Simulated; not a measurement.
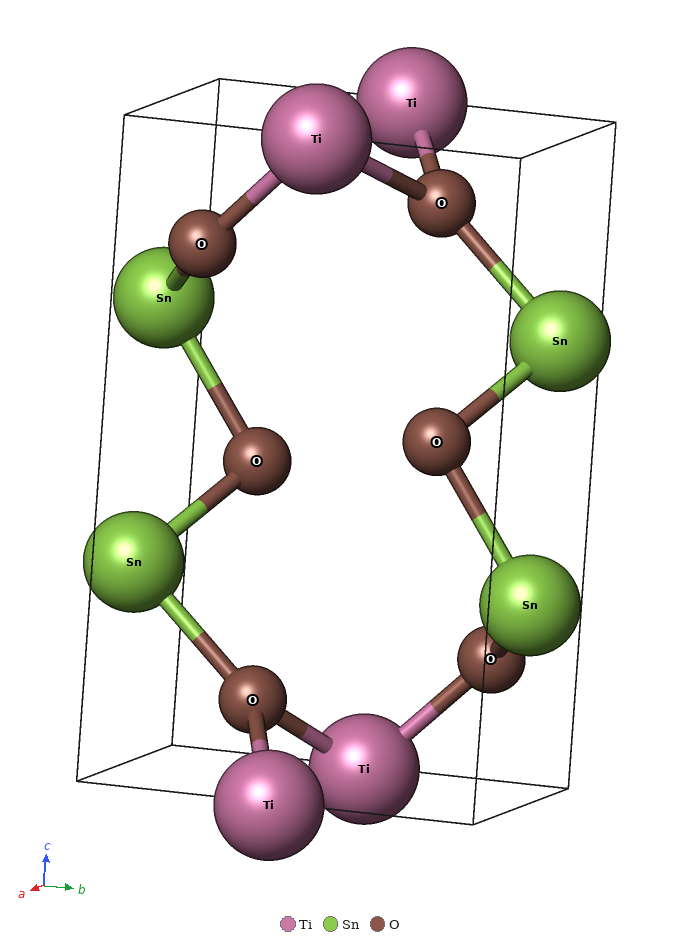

A ball-and-stick picture of a crystal structure, seen slightly off an axis. Atoms at the boundary of the cell (the run's own, in a reduced setting) (the box) are drawn once for each face, edge or corner they touch.

```
CELL_PARAMETERS angstrom
0.00000 3.15696 0.00000
-0.26622 0.00000 4.82304
7.47696 -1.57848 -0.00310
ATOMIC_POSITIONS crystal
Ti 0.06188 0.50000 0.00000
Sn 0.33729 0.97787 0.68835
Sn 0.64894 0.02213 0.31165
O 0.43093 0.67817 0.88069
O 0.76643 0.78652 0.54806
O 0.08598 0.80441 0.18591
O 0.90007 0.19559 0.81409
O 0.21836 0.21348 0.45194
O 0.55024 0.32183 0.11931
```

The numbers come from an electronic-structure code, DFT PBE+U, scalar-relativistic, plane waves, PAW, using a 420 eV plane-wave basis, k-points about 0.22 Å⁻¹ apart, Gaussian smearing of 0.02 eV, U_eff = 4.00 eV on Ti d, no spin polarisation.

Q: What net charge does each kind of atom have (Bader)?

A: Ti +2.39 e; Sn +2.42 e; O -1.22 to -1.19 e.

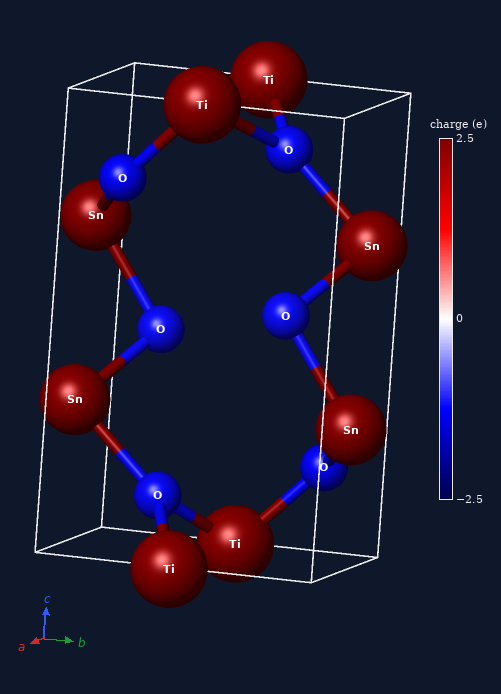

The atoms coloured by those charges.

The structure was taken from a structure type filled with these elements by a generator (whether the compound takes this form wasn't checked). Earlier steps of the study, as a rule a relaxation of our own, may have changed the cell and positions, so they can lie some per cent off the listed ones. It went into a calculation with the program.

At this level of theory the run's own cell isn't at rest (forces up to 0.7 eV/Å), so its distances can differ from those at equilibrium, the more so the softer the solid.

Timing: the PBE+U single point behind this (9 atoms in its input) took 79 s on 4 threads of AMD EPYC 9R45 (Zen 5), with a peak memory of 3.5 GiB. Command: `dft run input.yaml --threads 4 --pin off --max-ram 8192MiB --backend cpu --events-out ev --progress --plain --runs-dir out`. The host was shared, so the time is rough. The program was a development build.
